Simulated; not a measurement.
## Atomic calculation, with input and output: Sr⁺

The strontium ion Sr⁺ in the configuration [Kr] 5s1. The speed of light is set to 13703.6 atomic units. Computed at this level: Dirac Kohn-Sham, PBEsol, spin-unpolarised, spherical densities, point nucleus (the in-house radial solver).

The input:
```
Z 38
configuration [Kr] 5s1
relativity Dirac
functional pbe_sol,pbe_sol
spin unpolarised
j_filling average
nucleus point
c 13703.59991
```

Energies in input and log are in hartree, lengths in bohr.

Log:
```
1s1/2   1   2.0000        -573.57625528
2s1/2   1   2.0000         -76.77472365
2p1/2   1   2.0000         -69.98301632
2p3/2   1   4.0000         -69.98277639
3s1/2   1   2.0000         -12.02465910
3p1/2   1   2.0000          -9.53980100
3p3/2   1   4.0000          -9.53976444
3d3/2   1   4.0000          -5.03828675
3d5/2   1   6.0000          -5.03827997
4s1/2   1   2.0000          -1.68408000
4p1/2   1   2.0000          -1.07112549
4p3/2   1   4.0000          -1.07112137
5s1/2   1   1.0000          -0.30198738
Etot -3130.8939683231415
Ekin 3129.07586272766
Encl -7458.935010921473
Eh 1300.2502154643742
Exc -101.28503559370289
err 4.738178349914426e-09
it 14
```

Orbitals:

| orbital | occupation | energy (eV) | ⟨r⟩ (bohr) | outer maximum (bohr) |
| --- | --- | --- | --- | --- |
| 1s | 2 | −15607.8 | 0.04020 | 0.0266 |
| 2s | 2 | −2089.1 | 0.1771 | 0.149 |
| 2p1/2 | 2 | −1904.3 | 0.1523 | 0.118 |
| 2p3/2 | 4 | −1904.3 | 0.1523 | 0.118 |
| 3s | 2 | −327.208 | 0.5038 | 0.446 |
| 3p1/2 | 2 | −259.591 | 0.5036 | 0.435 |
| 3p3/2 | 4 | −259.590 | 0.5036 | 0.435 |
| 3d3/2 | 4 | −137.099 | 0.4969 | 0.376 |
| 3d5/2 | 6 | −137.099 | 0.4969 | 0.376 |
| 4s | 2 | −45.826 | 1.382 | 1.21 |
| 4p1/2 | 2 | −29.147 | 1.568 | 1.33 |
| 4p3/2 | 4 | −29.147 | 1.568 | 1.33 |
| 5s | 1 | −8.217 | 3.951 | 3.50 |

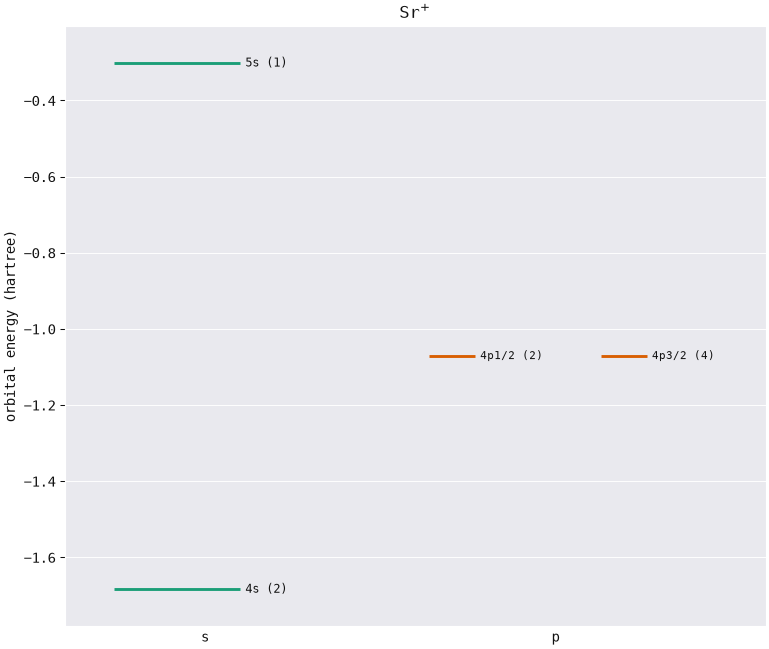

**Figure 1.** The outer levels are drawn (occupations in brackets, the lower j at the left of each column). The highest occupied level is 5s at −0.302 hartree. From the top down the occupied levels run 5s (−0.302 hartree), 4p3/2 (−1.07 hartree), 4p1/2 (−1.07 hartree), 4s (−1.68 hartree). Spin-orbit splittings: 4p 4.12×10⁻⁶ hartree.

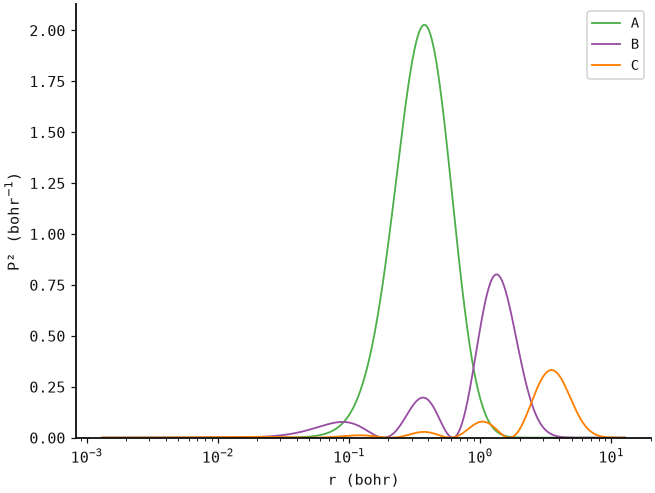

**Figure 2.** The radial probability densities P² (large components) of 5s, 4p1/2 and 3d5/2. A is 3d5/2; B is 4p1/2; C is 5s. 3d5/2: outer maximum at 0.376 bohr, ⟨r⟩ = 0.497 bohr, 0 nodes, eigenvalue −137.1 eV; 4p1/2: outer maximum at 1.33 bohr, ⟨r⟩ = 1.57 bohr, 2 nodes, eigenvalue −29.1 eV; 5s: outer maximum at 3.50 bohr, ⟨r⟩ = 3.95 bohr, 4 nodes, eigenvalue −8.22 eV.

Results in brief:

- outcome: converged
- total energy: −3130.8940 hartree
- kinetic energy: 3129.0759 hartree
- electron–nucleus energy: −7458.9350 hartree
- Hartree energy: 1300.2502 hartree
- exchange–correlation energy: −101.285036 hartree
- radius at density 0.001 e/bohr³: 4.50 bohr
- SCF iterations: 14
- hardware: 1 CPU thread, shared host

Notes:

The speed of light is 100 times its true value, so the relativistic shifts and splittings are not those of the real element.

The run behind this took 0.15 s on one thread (processor not recorded).
